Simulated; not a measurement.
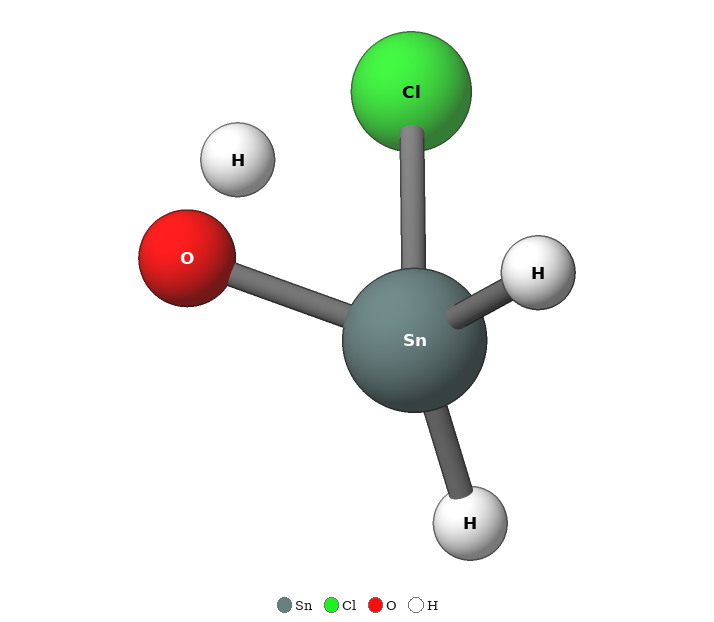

Geometry: start. Properties computed with RKS PBE0-D4/def2-SVP, core potentials on Sn.

What is the dipole moment?

Answer. 4.74 D.

Time and hardware: the PBE0-D4/def2-SVP run behind this (6 atoms in its input) needed 33 s on 2 threads of Arm Neoverse V2. The host was shared, so the time is rough. The program was a development build.
